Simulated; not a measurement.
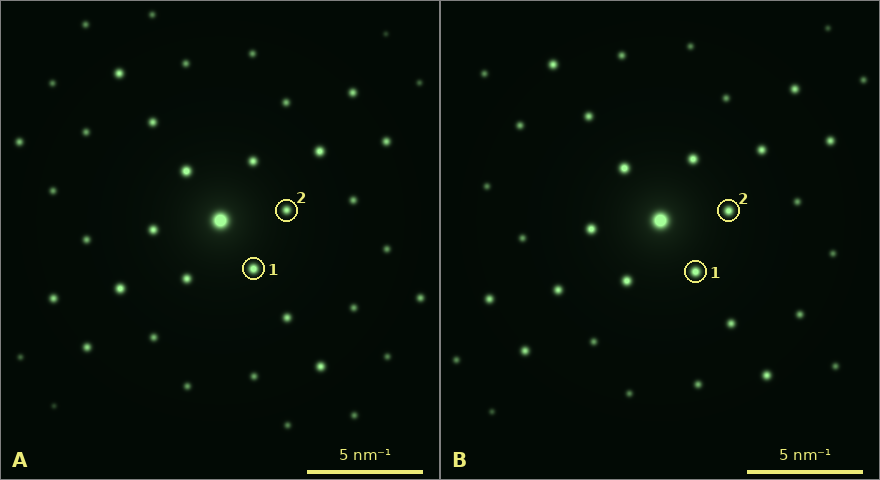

Kinematic electron diffraction patterns (120 kV, B = 0.5 Å², same scale) along [011] of the run's own cell, for the start and the end of one relaxation of MnI with the program, DFT PBE, scalar-relativistic, plane waves, PAW. k mesh 12×12×8. The start is a generated model structure, and the relaxation ends in the nearest stationary point of its symmetry, not necessarily the ground state. Spot 1 is -1 0 0 and spot 2 is 0 -1 1 in both.

Start structure:

```yaml
crystal:
  lattice:
    - [4.44914, 0.00000, 0.00000]
    - [-2.22457, 3.85307, 0.00000]
    - [0.00000, 0.00000, 7.12515]
  atoms:
    - { symbol: Mn, position: [0.33333, 0.66667, 0.00000] }
    - { symbol: Mn, position: [0.66667, 0.33333, 0.50000] }
    - { symbol: I, position: [0.33333, 0.66667, 0.38210] }
    - { symbol: I, position: [0.66667, 0.33333, 0.88210] }
```

Which pattern belongs to the start structure, and which to the relaxed one?

Answer. A is the start: its cell gives d(1) = 3.853 Å, d(2) = 3.389 Å and an angle of 63.9°. B is the relaxed structure, with d(1) = 3.634 Å (-5.7 %), d(2) = 3.296 Å (-2.7 %) and 63.0°.

Name reflections whose intensity changes strongly on relaxation.

Answer. 1 -2 2 goes from 74 to 44 % of the strongest spot; 3 -2 2 goes from 8.3 to 4.6 % of the strongest spot.

Summarise the relaxation behind the change.

Answer. The volume changed by -2.2 % to 29.85 Å³ an atom; with the mean shift removed, the atoms moved by up to 0.17 Å relative to the cell; the space group stayed P6_3mc (No. 186); the free energy fell by 23 meV an atom. Relaxed cell: a = 4.196 Å, b = 4.196 Å, c = 7.829 Å, α = 90.00°, β = 90.00°, γ = 120.00°.

Time and hardware: the PBE cell relaxation behind this (4 atoms in its input) needed 26 min of wall time on one thread of Intel Xeon Platinum 8259CL (Skylake/Cascade Lake), with a peak memory of 0.95 GiB. The command was `dft run input.yaml --threads 1 --pin off --max-ram 2560MiB --backend cpu --events-out ev --progress --plain --runs-dir out`. The host was shared, so the time is rough. The program was a development build.
